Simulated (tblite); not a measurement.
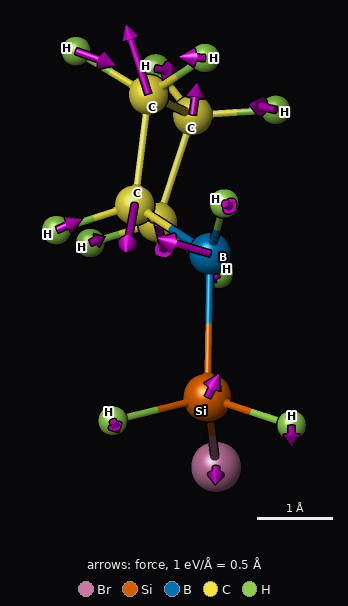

Starting geometry of C4H10BBrSi with the computed forces as purple arrows. A ball-and-stick model, seen from a free direction.

Theory: GFN2-xTB geometry optimisation, gas phase in tblite. 

> Is this structure relaxed? If not, where do the atoms go?

It isn't relaxed: the largest force vector, on a C atom, is 2.42 eV/Å. The final displacements have little in common with the starting forces (cosine between the two patterns 0.12). The Br atom moves most after the best rigid fit: 1.42 Å. By element the largest moves are Br 1.42 Å, H 1.19 Å, B 0.63 Å, C 0.46 Å, Si 0.08 Å. Among the contacts that change: C–C 1.496 → 1.552 Å, C–H 1.132 → 1.088 Å, B–C 1.590 → 1.560 Å, C–C 1.508 → 1.535 Å. Among the angles between lasting bonds that change: B–Si–H 106.5° → 118.7°, Br–Si–H 112.7° → 100.4°, Br–Si–H 113.0° → 101.3°. Among other motions, torsion angles change about C–C by about 25°, C–C by about 25°, C–C by about 25°. Over 127 geometry steps the energy falls by 76.0 kJ/mol.

The GFN2-xTB geometry optimisation behind this (17 atoms in its input) needed 1.6 s (wall time) on one thread of Arm Neoverse N1, with a peak memory of 0.18 GiB. The host was shared with other jobs.
